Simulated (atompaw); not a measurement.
## Pseudopotential generation, with input and output: Cl

System: chlorine (Cl, Z = 17), core [Ne], reference valence 3s2 3p3 (an ion of charge +2), valence charge 7.
Method: PAW (atompaw) potential, LDA (PW92), non-relativistic, made with atompaw 4.2.0.5.

### What the run reported

```
quantity                      value
 outcome        ended with an error
hardware  1 CPU thread, shared host
```

### What went wrong

The generator stopped with the message “atompaw: The overlap operator has at least one negative eigenvalue!”. In words: the overlap operator built from these waves and projectors is not positive definite.

### Input
```
Cl 17
LDA-PW loggrid 1500 logderivrange -5 5 251
3 3 0 0 0 0
3 1 3
0 0 0
c
c
v
c
v
2
1.40 1.15 1.35 1.10
y
-2.65
n
y
-1.55
n
y
-0.15
y
0.75
n
modrrkj vanderbiltortho sinc
3 1 vpsmatchnc
1.40
1.40
0.95
0.95
1.40
1.40
```

The lines that ask for output files, and the closing END, are left off the end of the input.

Command:
```bash
atompaw < Cl.input > Cl.log
```

### Output
```
 Completed calculations for Cl (AE)

 Exchange-correlation type: LDA, Perdew-Wang correlation

 Radial integration grid is logarithmic
 r0 =   4.7245608E-04 h =   8.0317534E-03   n =      1500 rmax =   8.0000000E+01

 Non-relativistic calculation

 AEatom converged in  21 iterations
   nz     =  17.00
   delta  =       7.390815168915E-18

 All Electron Orbital energies:
  n  l      occupancy      energy
  1  0      2.0000000E+00 -2.0284436E+02
  2  0      2.0000000E+00 -2.0420510E+01
  3  0      2.0000000E+00 -3.2833507E+00
  2  1      6.0000000E+00 -1.6131905E+01
  3  1      3.0000000E+00 -2.3351810E+00

 Total energy
   Total                    :     -914.41165249915889

 ---
 Completed calculations for Cl (SC)

 Exchange-correlation type: LDA, Perdew-Wang correlation

 Radial integration grid is logarithmic
 r0 =   4.7245608E-04 h =   8.0317534E-03   n =      1500 rmax =   8.0000000E+01

 Non-relativistic calculation

 SCatom converged in   1 iterations
   nz     =  17.00
   delta  =       2.517214054154E-18

 Valence Electron Orbital energies:
  n  l      occupancy      energy
   3  0      2.0000000E+00 -3.2833507E+00
   3  1      3.0000000E+00 -2.3351810E+00

 Total energy
   Total                    :     -914.41165249884489
   Valence                  :      -73.37286116697950

 PAW parameters:
       lmax =            2
         rc =    1.4073731453271225
        irc =          997
   rc_shape =    1.1512593861106477
    rc_vloc =    1.3519559918365625
    rc_core =    1.1059236616428076
   Vloc: VPS match (norm-conservation) with l= 3;e=   1.0000E+00
   Projector type: modified RKKJ projectors + Vanderbilt ortho.
   Sinc^2 compensation charge shape zeroed at   1.1513E+00

 Number of basis functions     6
 No.   n  nodes  l      Energy         Cp coeff         Occ
  1    3    2    0   -0.3283351E+01  0.1009698E+00  0.2000000E+01
  2  999    3    0   -0.2650000E+01  0.5861880E+00  0.0000000E+00
  3    3    1    1   -0.2335181E+01  0.4367052E+01  0.3000000E+01
  4  999    2    1   -0.1550000E+01  0.6058797E+01  0.0000000E+00
  5  999    0    2   -0.1500000E+00  0.7531587E+01  0.0000000E+00
  6  999    1    2    0.7500000E+00  0.8501025E-01  0.0000000E+00

 Eigenvalues of overlap operator (in the basis of projectors):
    1       -5.90096141E+00
    2       -2.03659866E-01
    3        2.73706900E+00
    4        2.02228773E+01
    5        2.32705725E+01
    6        3.86553287E+01

The overlap operator has at least one negative eigenvalue!
It might be not positive definite...
Program is stopping.
This probably means that your projectors are too similar
or that your PAW basis is incomplete.
Advice: try to change your input parameters (f.i. : reference energies).
```

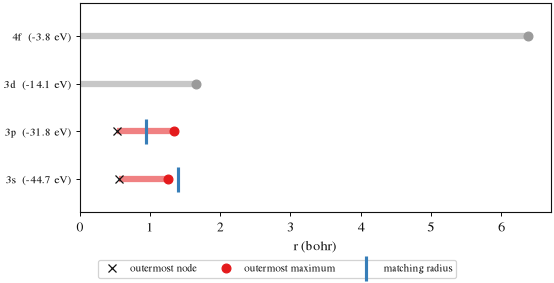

**Figure 1.** Outer shells of the all-electron reference atom: each bar runs from the outermost node (or the nucleus) to the outermost maximum of u(r); the tick is the radius chosen for the pseudo-wave. Shells without a tick have no pseudo-wave of their own. Levels, nodes and maxima are from ld1.x, non-relativistic.

- Radii against the shells: 3s: 1.40 bohr, outside the maximum; 3p: 0.95 bohr, between node and maximum.

Cost: the atompaw run behind this lasted 0.22 s of wall time on one thread (processor not recorded).
